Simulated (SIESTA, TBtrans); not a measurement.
# Transport through 6 layers of VN(001) between V(100) leads (relaxed at zero bias, lead layers held)

A study of how the conductance of 6 layers of VN(001) between V(100) leads (relaxed at zero bias, lead layers held) changes with the level of theory. The current runs along the third cell vector; the first and last atoms are layers of the leads.

Main program and level: SIESTA 5.4.2 and TBtrans 5.4.2; PBE, numerical atomic orbitals (DZP), PseudoDojo norm-conserving files converted to PSML; other levels are named step by step, in the first sound run; inputs show where later runs differ.

**1. Set-up**

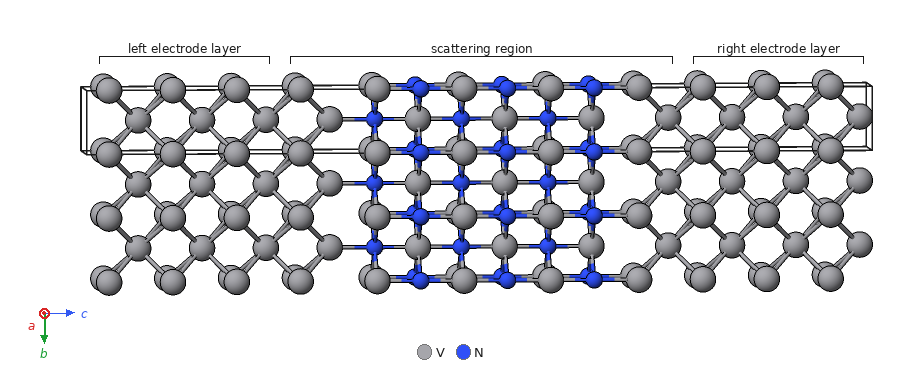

Start, viewed from the side, with the c axis across the page; vanadium grey, nitrogen blue. 1×3×1 cells are drawn. Some periodic images of atoms are drawn too.

The cell holds 28 atoms: 22 V and 6 N. Cell: a = 2.990 Å, b = 2.990 Å, c = 36.775 Å, α = 90.0°, β = 90.0°, γ = 90.0°. Regions: left electrode layer, 6 atoms (6 V); scattering region, 16 atoms (10 V and 6 N); right electrode layer, 6 atoms (6 V). The structure's axis is c.

**2. Relaxation with the leads held**

Contact distances set the coupling to the leads, so they are relaxed before any transport step; the lead layers are held so that they stay copies of the electrode cell.

Input file RELAX.fdf:

```
SystemLabel RELAX
NumberOfAtoms 28
NumberOfSpecies 2
%block ChemicalSpeciesLabel
  1 23 V
  2 7 N
%endblock ChemicalSpeciesLabel
LatticeConstant 1.0 Ang
%block LatticeVectors
  2.990000 0.000000 0.000000
  0.000000 2.990000 0.000000
  0.000000 0.000000 36.775000
%endblock LatticeVectors
AtomicCoordinatesFormat Ang
%block AtomicCoordinatesAndAtomicSpecies
  0.000000 0.000000 0.747500 1
  1.495000 1.495000 2.242500 1
  0.000000 0.000000 3.737500 1
  1.495000 1.495000 5.232500 1
  0.000000 0.000000 6.727500 1
  1.495000 1.495000 8.222500 1
  0.000000 0.000000 9.717500 1
  1.495000 1.495000 11.212500 1
  1.495000 1.495000 13.312500 2
  0.000000 0.000000 13.312500 1
  0.000000 0.000000 15.342500 2
  1.495000 1.495000 15.342500 1
  1.495000 1.495000 17.372500 2
  0.000000 0.000000 17.372500 1
  0.000000 0.000000 19.402500 2
  1.495000 1.495000 19.402500 1
  1.495000 1.495000 21.432500 2
  0.000000 0.000000 21.432500 1
  0.000000 0.000000 23.462500 2
  1.495000 1.495000 23.462500 1
  0.000000 0.000000 25.562500 1
  1.495000 1.495000 27.057500 1
  0.000000 0.000000 28.552500 1
  1.495000 1.495000 30.047500 1
  0.000000 0.000000 31.542500 1
  1.495000 1.495000 33.037500 1
  0.000000 0.000000 34.532500 1
  1.495000 1.495000 36.027500 1
%endblock AtomicCoordinatesAndAtomicSpecies
XC.Functional GGA
XC.Authors PBE
PAO.BasisSize DZP
PAO.EnergyShift 0.01 Ry
PAO.SplitNorm 0.15
Mesh.Cutoff 200 Ry
ElectronicTemperature 1200 K
Spin non-polarized
MaxSCFIterations 100
SCF.MustConverge false
SCF.DM.Tolerance 0.001
SCF.H.Tolerance 0.01 eV
SCF.Mixer.Method Pulay
SCF.Mixer.Weight 0.1
SCF.Mixer.History 8
WriteMullikenPop 1
%block kgrid.MonkhorstPack
  4 0 0 0.0
  0 4 0 0.0
  0 0 1 0.0
%endblock kgrid.MonkhorstPack
Diag.ParallelOverK true
MD.TypeOfRun Broyden
MD.Steps 14
MD.MaxForceTol 0.1 eV/Ang
MD.MaxDispl 0.15 Ang
Geometry.Must.Converge false
WriteForces true
WriteMDXmol true
%block Geometry.Constraints
  atom [1 -- 6]
  atom [23 -- 28]
%endblock Geometry.Constraints
```

On the command line:

```sh
OMP_NUM_THREADS=1 mpirun -n 4 siesta RELAX.fdf > relax.out
```

Output:

```text
[set-up: chosen lines alone; mixer, timer, moment and ruler lines and repeats of a warning are left out throughout]
                           *  WELCOME TO SIESTA  *
reinit: Reading from file RELAX.fdf
reinit: System Label: RELAX
Semicore shell(s) with  8 electrons included in the valence for V
%block PAO.Basis                 # Define Basis set
# WARNING: This information might be incomplete!
V                     5                    # Species label, number of l-shells
 n=3   0   1                         # n, l, Nzeta
   2.705
   1.000
 n=4   0   2                         # n, l, Nzeta
   7.341      5.463
   1.000      1.000
 n=3   1   1                         # n, l, Nzeta
   3.021
   1.000
 n=4   1   1                         # n, l, Nzeta
   7.341
   1.000
 n=3   2   2                         # n, l, Nzeta
   4.839      3.154
   1.000      1.000
N                     2                    # Species label, number of l-shells
 n=2   0   2                         # n, l, Nzeta
   3.944      2.617
   1.000      1.000
 n=2   1   2 P   1                   # n, l, Nzeta, Polarization, NzetaPol
   4.781      3.167
   1.000      1.000
%endblock PAO.Basis
siesta: System type = bulk
initatomlists: Number of atoms, orbitals, and projectors:     28   496   444
redata: Spin configuration                          = none
redata: Mesh Cutoff                                 =   200.0000 Ry
redata: Max. number of SCF Iter                     =      100
Total number of electrons:   316.000000
siesta: k-grid: Number of k-points = 11
  [ 1 -- 6 ]
  [ 23 -- 28 ]
                        Begin Broyden opt. move =      0
Attempting to read DM from file... Failed...
InitMesh: MESH = 30 x 30 x 320 = 288000
InitMesh: Mesh cutoff (required, used) =   200.000   209.265 Ry
[...]
iscf     Eharris(eV)        E_KS(eV)     FreeEng(eV)     dDmax    Ef(eV) dHmax(eV)
   scf:    1   -37069.567929   -43007.376539   -43007.900361  1.758346 -4.469292486.612554
   scf:    2  1853799.716625   561320.482711   561320.157096 63.281339-16.183210**********
   scf:    3  -219269.561414   -19425.281688   -19426.538241 63.072368 -4.829695**********
   scf:    4   -52830.129572   -42485.026385   -42486.256673  1.472000 -4.718000552.136595
   scf:    5   -44436.531514   -45726.652927   -45727.453523  0.641398 -4.859312 99.972039
   scf:    6   -44391.321752   -45190.384908   -45191.086239  0.237277 -5.076618231.239403
   scf:    7   -45235.289811   -45778.747259   -45779.960808  0.367106 -5.641695 85.653039
   scf:    8   -44833.590719   -45588.874715   -45589.824712  0.277219 -5.750218157.287429
   scf:    9   -45612.719305   -45830.657249   -45831.849644  0.218968 -5.795454 56.265200
   scf:   10   -40720.729833   -44017.973906   -44019.540023  0.355785 -5.845070392.036480
   scf:   11   -45497.923448   -45856.887256   -45857.969619  0.469496 -5.807826 38.245861
   scf:   12   -45846.977842   -45864.862585   -45865.983082  0.084031 -5.776406 15.832352
[... 475 or more further cycles, with the geometry moves between them ...]
   scf:   22   -45874.309752   -45874.310434   -45875.437800  0.000585 -6.011325  0.108753
   scf:   23   -45874.309733   -45874.310418   -45875.437736  0.000478 -6.011341  0.188171
   scf:   24   -45874.310455   -45874.310645   -45875.438052  0.000668 -6.011368  0.026245
   scf:   25   -45874.310429   -45874.310598   -45875.438034  0.000308 -6.011378  0.073612
   scf:   26   -45874.310684   -45874.310679   -45875.438088  0.000115 -6.011391  0.021894
   scf:   27   -45874.310759   -45874.310745   -45875.438064  0.000105 -6.011408  0.050027
   scf:   28   -45874.310556   -45874.310689   -45875.438082  0.000184 -6.011450  0.016145
   scf:   29   -45874.310632   -45874.310679   -45875.438091  0.000182 -6.011465  0.027800
   scf:   30   -45874.310748   -45874.310729   -45875.438096  0.000092 -6.011471  0.021764
   scf:   31   -45874.310646   -45874.310694   -45875.438105  0.000111 -6.011488  0.013688
   scf:   32   -45874.310632   -45874.310672   -45875.438097  0.000118 -6.011563  0.033531
   scf:   33   -45874.310697   -45874.310693   -45875.438110  0.000096 -6.011585  0.008894
SCF Convergence by DM+H criterion
max |DM_out - DM_in|         :     0.0000958639
max |H_out - H_in|      (eV) :     0.0088935974
SCF cycle converged after 33 iterations
[...]
siesta: E_KS(eV) =           -45874.3107
[...]
Max    0.085022    constrained
[...]
outcoor: Relaxed atomic coordinates (Ang):
[...]
siesta: Final energy (eV):
siesta:  Band Struct. =  -10252.531716
siesta:       Kinetic =   19395.497112
siesta:       Hartree =    8934.159369
siesta:         Edftu =       0.000000
siesta:       Eso     =       0.000000
siesta:    Ext. field =       0.000000
siesta:         Exch. =   -6887.246427
siesta:         Corr. =    -462.451831
siesta:     Bulk bias =       0.000000
siesta:   Exch.-corr. =   -7349.698259
siesta:  Ion-electron =  -40048.914299
siesta:       Ion-ion =  -26805.354616
siesta:       Ekinion =       0.000000
siesta: D3 dispersion =       0.000000
siesta:         Total =  -45874.310693
siesta:         Fermi =      -6.011585
siesta: Atomic forces (eV/Ang):
siesta:      1    0.000000    0.000000   -0.029618
siesta:      2    0.000000    0.000000    0.021471
siesta:      3   -0.000000   -0.000000   -0.046515
siesta:      4    0.000000    0.000000    0.024014
siesta:      5    0.000000    0.000000    0.063058
siesta:      6   -0.000000   -0.000000    0.341823
siesta:      7    0.000000    0.000001    0.041202
siesta:      8    0.000000   -0.000001   -0.070705
siesta:      9    0.000000    0.000000    0.015391
siesta:     10   -0.000000    0.000000   -0.081180
siesta:     11   -0.000000   -0.000000   -0.071081
siesta:     12    0.000000    0.000000   -0.007648
siesta:     13   -0.000000    0.000000    0.035565
siesta:     14    0.000000   -0.000000   -0.022901
siesta:     15    0.000001    0.000001   -0.039480
siesta:     16   -0.000002   -0.000001    0.021620
siesta:     17   -0.000001    0.000000    0.064444
siesta:     18    0.000000   -0.000000    0.006974
siesta:     19   -0.000000    0.000000   -0.020932
siesta:     20    0.000000   -0.000000    0.085022
siesta:     21    0.000001   -0.000000    0.078249
siesta:     22   -0.000001   -0.000000   -0.038287
siesta:     23    0.000000    0.000000   -0.341937
siesta:     24    0.000000   -0.000000   -0.063776
siesta:     25   -0.000000   -0.000000   -0.025348
siesta:     26    0.000000    0.000000    0.045334
siesta:     27   -0.000000   -0.000000   -0.021223
siesta:     28   -0.000000    0.000000    0.030945
siesta: ----------------------------------------
siesta:    Tot   -0.000000    0.000000   -0.005521
[...]
WARNING: BASIS_ENTHALPY and BASIS_HARRIS_ENTHALPY files are deprecated. They will be removed in future releases.
[...]
Mulliken Atomic Populations:
Atom #   charge [q] valence [e]  Species
     1     0.000603   12.999397  V
     2    -0.000590   13.000590  V
     3     0.001324   12.998676  V
     4    -0.000455   13.000455  V
     5    -0.007053   13.007053  V
     6     0.010593   12.989407  V
     7    -0.022433   13.022433  V
     8     0.197411   12.802589  V
     9    -0.850516    5.850516  N
    10     0.663966   12.336034  V
    11    -0.807098    5.807098  N
    12     0.821236   12.178764  V
    13    -0.821936    5.821936  N
    14     0.815121   12.184879  V
    15    -0.821932    5.821932  N
    16     0.815055   12.184945  V
    17    -0.807051    5.807051  N
    18     0.821129   12.178871  V
    19    -0.850487    5.850487  N
    20     0.663789   12.336211  V
    21     0.197273   12.802727  V
    22    -0.022356   13.022356  V
    23     0.010735   12.989265  V
    24    -0.006913   13.006913  V
    25    -0.000404   13.000404  V
    26     0.001225   12.998775  V
    27    -0.000758   13.000758  V
    28     0.000524   12.999476  V
--------------------
 Total     0.000000
[...]
Job completed
Job completed
```

Wall time 36 min (4 MPI ranks of Arm Neoverse N1, shared host); peak memory 1.2 GiB.

The steps of the relaxation:

```tsv
step	energy less that of the first step (eV)
1	0.0000
2	-0.1516
3	-0.3672
4	-0.3756
5	-0.4729
6	-0.4762
7	-0.4862
8	-0.4888
9	-0.5036
```

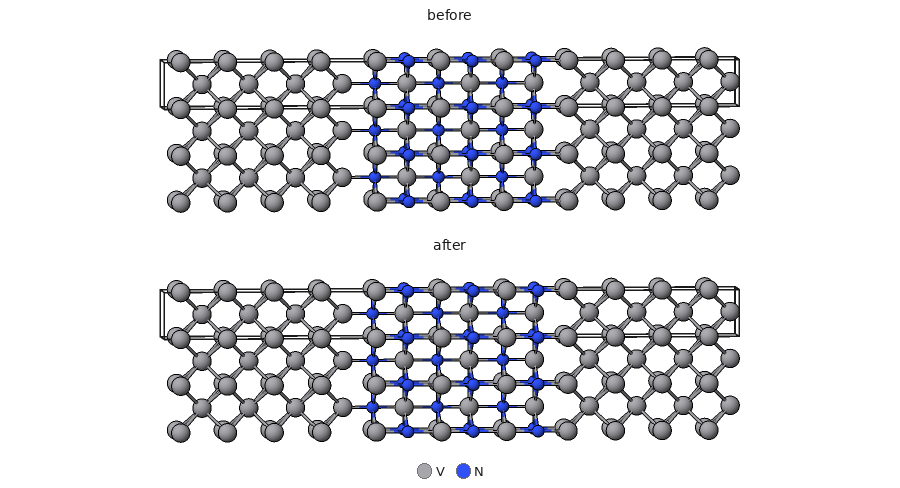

Before and after, at one scale.

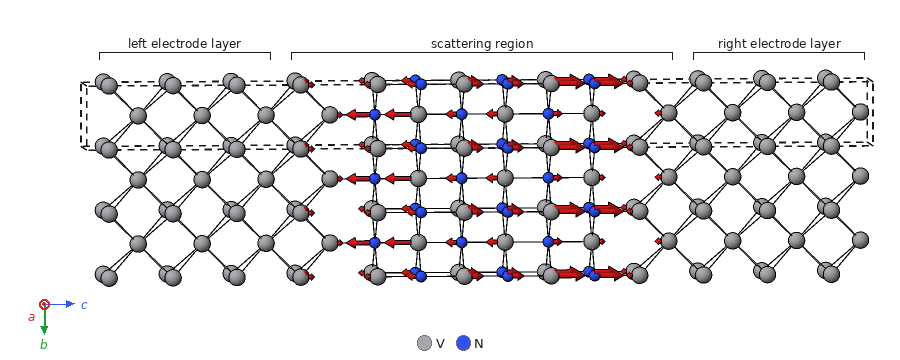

Displacements in the relaxation, exaggerated; the longest in the cell stands for 0.17 Å. 1×3×1 cells are drawn. Some periodic images of atoms are drawn too.

The atoms that moved most (Å):

```tsv
atom	dx	dy	dz	length
V18	0.000	0.000	0.168	0.168
V12	0.000	0.000	-0.168	0.168
N19	0.000	0.000	0.152	0.152
N9	0.000	0.000	-0.152	0.152
V16	0.000	0.000	-0.079	0.079
V14	0.000	0.000	0.078	0.078
N15	0.000	0.000	0.074	0.074
N13	0.000	0.000	-0.073	0.073
```

Final coordinates:

```xyz
28
Lattice="2.9900 0.0000 0.0000 0.0000 2.9900 0.0000 0.0000 0.0000 36.7750" Properties=species:S:1:pos:R:3 pbc="T T T"
V     0.0000    0.0000    0.7475
V     1.4950    1.4950    2.2425
V     0.0000    0.0000    3.7375
V     1.4950    1.4950    5.2325
V     0.0000    0.0000    6.7275
V     1.4950    1.4950    8.2225
V     0.0000    0.0000    9.7621
V     1.4950    1.4950   11.2516
N     1.4950    1.4950   13.1606
V     0.0000    0.0000   13.2704
N     0.0000    0.0000   15.2825
V     1.4950    1.4950   15.1747
N     1.4950    1.4950   17.2991
V     0.0000    0.0000   17.4509
N     0.0000    0.0000   19.4760
V     1.4950    1.4950   19.3240
N     1.4950    1.4950   21.4928
V     0.0000    0.0000   21.6003
N     0.0000    0.0000   23.6144
V     1.4950    1.4950   23.5044
V     0.0000    0.0000   25.5229
V     1.4950    1.4950   27.0127
V     0.0000    0.0000   28.5525
V     1.4950    1.4950   30.0475
V     0.0000    0.0000   31.5425
V     1.4950    1.4950   33.0375
V     0.0000    0.0000   34.5325
V     1.4950    1.4950   36.0275
```

Numbers from this step:

* free energy: -45875.4381 eV
* Fermi energy: -6.012 eV
* orbitals: 496
* largest force component on a free atom: 0.08502 eV/Å
* geometry steps: 10

The path lists 9 of the run's 10 geometries; the energy of the last one is missing from the table. From the first geometry to the last the energy changes by -0.509 eV.

**3. One principal layer of the lead**

This step: PBE, numerical atomic orbitals (DZP), PseudoDojo norm-conserving files converted to PSML; periodic bulk run (SIESTA 5.4.2).

System of this step: principal layer of the lead. The cell holds 6 atoms: 6 V. Its edges and angles: a = 2.990 Å, b = 2.990 Å, c = 8.970 Å, α = 90.0°, β = 90.0°, γ = 90.0°. The structure's axis is c.

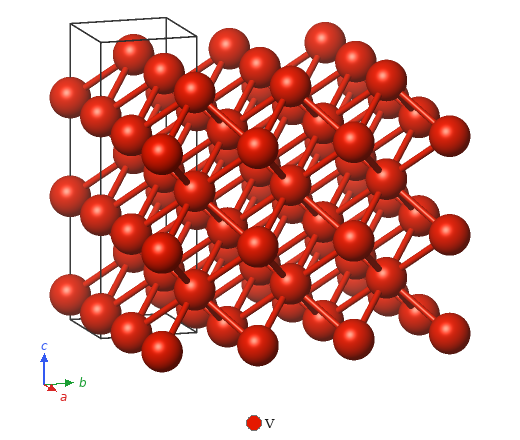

The cell of this step (vanadium red). 3×3×1 cells are drawn. Some periodic images of atoms are drawn too.

The half-infinite leads enter through self-energies, which come from the Hamiltonian of one bulk principal layer. This run also gives the lead's Fermi level, to which the junction is matched.

Input file ELEC.fdf:

```
SystemLabel ELEC
NumberOfAtoms 6
NumberOfSpecies 2
%block ChemicalSpeciesLabel
  1 23 V
  2 7 N
%endblock ChemicalSpeciesLabel
LatticeConstant 1.0 Ang
%block LatticeVectors
  2.990000 0.000000 0.000000
  0.000000 2.990000 0.000000
  0.000000 0.000000 8.970000
%endblock LatticeVectors
AtomicCoordinatesFormat Ang
%block AtomicCoordinatesAndAtomicSpecies
  0.000000 0.000000 0.747500 1
  1.495000 1.495000 2.242500 1
  0.000000 0.000000 3.737500 1
  1.495000 1.495000 5.232500 1
  0.000000 0.000000 6.727500 1
  1.495000 1.495000 8.222500 1
%endblock AtomicCoordinatesAndAtomicSpecies
XC.Functional GGA
XC.Authors PBE
PAO.BasisSize DZP
PAO.EnergyShift 0.01 Ry
PAO.SplitNorm 0.15
Mesh.Cutoff 300 Ry
ElectronicTemperature 300 K
Spin non-polarized
MaxSCFIterations 200
SCF.MustConverge true
SCF.DM.Tolerance 0.0001
SCF.H.Tolerance 0.001 eV
SCF.Mixer.Method Pulay
SCF.Mixer.Weight 0.05
SCF.Mixer.History 10
WriteMullikenPop 1
%block kgrid.MonkhorstPack
  10 0 0 0.0
  0 10 0 0.0
  0 0 12 0.0
%endblock kgrid.MonkhorstPack
Diag.ParallelOverK true
TS.HS.Save true
TS.DE.Save true
```

On the command line:

```sh
OMP_NUM_THREADS=1 mpirun -n 4 siesta ELEC.fdf > periodic.lead.out
```

Output:

```text
[set-up: chosen lines alone; mixer, timer, moment and ruler lines and repeats of a warning are left out throughout]
                           *  WELCOME TO SIESTA  *
reinit: Reading from file ELEC.fdf
reinit: System Label: ELEC
Semicore shell(s) with  8 electrons included in the valence for V
%block PAO.Basis                 # Define Basis set
# WARNING: This information might be incomplete!
V                     5                    # Species label, number of l-shells
 n=3   0   1                         # n, l, Nzeta
   2.705
   1.000
 n=4   0   2                         # n, l, Nzeta
   7.341      5.463
   1.000      1.000
 n=3   1   1                         # n, l, Nzeta
   3.021
   1.000
 n=4   1   1                         # n, l, Nzeta
   7.341
   1.000
 n=3   2   2                         # n, l, Nzeta
   4.839      3.154
   1.000      1.000
N                     2                    # Species label, number of l-shells
 n=2   0   2                         # n, l, Nzeta
   3.944      2.617
   1.000      1.000
 n=2   1   2 P   1                   # n, l, Nzeta, Polarization, NzetaPol
   4.781      3.167
   1.000      1.000
%endblock PAO.Basis
siesta: System type = bulk
initatomlists: Number of atoms, orbitals, and projectors:      6   114   108
redata: Spin configuration                          = none
redata: Mesh Cutoff                                 =   300.0000 Ry
redata: Max. number of SCF Iter                     =      200
Total number of electrons:    78.000000
siesta: k-grid: Number of k-points = 660
Attempting to read DM from file... Failed...
InitMesh: MESH = 32 x 32 x 96 = 98304
InitMesh: Mesh cutoff (required, used) =   300.000   316.563 Ry
[...]
iscf     Eharris(eV)        E_KS(eV)     FreeEng(eV)     dDmax    Ef(eV) dHmax(eV)
   scf:    1   -11959.954222   -12036.269662   -12036.288496  1.303926 -5.269869  7.594590
   scf:    2   -12040.574528   -12038.461755   -12038.480502  0.026254 -5.426381  6.708131
   scf:    3   -12049.135493   -12046.202257   -12046.229291  0.187961 -6.685976  0.128820
   scf:    4   -12046.207005   -12046.207842   -12046.234335  0.006885 -6.641544  0.111483
   scf:    5   -12046.210424   -12046.209485   -12046.236016  0.011800 -6.669120  0.005116
   scf:    6   -12046.209677   -12046.209600   -12046.236062  0.001304 -6.667695  0.010356
   scf:    7   -12046.209608   -12046.209605   -12046.236071  0.000465 -6.670993  0.002516
   scf:    8   -12046.209602   -12046.209604   -12046.236072  0.000035 -6.671346  0.001401
mix: Pulay -- inversion failed, > SVD [rank/size] 4 / 7
   scf:    9   -12046.209603   -12046.209603   -12046.236072  0.000049 -6.671065  0.001923
   scf:   10   -12046.209603   -12046.209603   -12046.236072  0.000007 -6.671035  0.001965
   scf:   11   -12046.209603   -12046.209603   -12046.236072  0.000003 -6.671062  0.001868
   scf:   12   -12046.209600   -12046.209601   -12046.236072  0.000052 -6.671508  0.000572
SCF Convergence by DM+H criterion
max |DM_out - DM_in|         :     0.0000518084
max |H_out - H_in|      (eV) :     0.0005715365
SCF cycle converged after 12 iterations
[...]
siesta: E_KS(eV) =           -12046.2096
[...]
Max    0.000007    constrained
[...]
siesta: Final energy (eV):
siesta:  Band Struct. =   -2677.861372
siesta:       Kinetic =    4985.190293
siesta:       Hartree =    2337.886066
siesta:         Edftu =       0.000000
siesta:       Eso     =       0.000000
siesta:    Ext. field =       0.000000
siesta:         Exch. =   -1753.594411
siesta:         Corr. =    -116.062084
siesta:     Bulk bias =       0.000000
siesta:   Exch.-corr. =   -1869.656495
siesta:  Ion-electron =  -10451.709606
siesta:       Ion-ion =   -7047.919859
siesta:       Ekinion =       0.000000
siesta: D3 dispersion =       0.000000
siesta:         Total =  -12046.209601
siesta:         Fermi =      -6.671508
[...]
WARNING: BASIS_ENTHALPY and BASIS_HARRIS_ENTHALPY files are deprecated. They will be removed in future releases.
[...]
Mulliken Atomic Populations:
Atom #   charge [q] valence [e]  Species
     1    -0.000000   13.000000  V
     2    -0.000001   13.000001  V
     3    -0.000000   13.000000  V
     4     0.000000   13.000000  V
     5     0.000001   12.999999  V
     6     0.000000   13.000000  V
--------------------
 Total     0.000000
[...]
Job completed
Job completed
```

The job ended after 54 s (4 MPI ranks; peak memory 0.75 GiB).

Numbers from this step:

| Quantity | Value |
| --- | --- |
| free energy | -12046.2361 eV |
| Fermi energy | -6.672 eV |
| orbitals | 114 |
| largest coupling past the next principal layer | 0 eV |

SIESTA lists orbital radii in bohr. The longest on the lead's atoms, 7.34 bohr, is 3.88 Å, so two such orbitals overlap up to 7.77 Å; the nearest atoms of layers two apart are 10.68 Å apart. The projectors of the pseudopotentials let the Hamiltonian reach a little farther than the overlap.

A principal layer may touch only the next one. The stored Hamiltonian has no element past the next layer.

(Continued in part 2 of 3.)

[Logs are printed without paths, hosts, clocks, repeated set-up lines and the standing remarks that a program may print on its own settings, such as how far it seeks lower states.]

[Hosts, paths, dates, database ids (printed as entryN), source tags and the programs' standing remarks are cut or masked in the printed files.]

[The hand estimate by Mott's formula is printed only where it lies within 25 % of the full integral.]
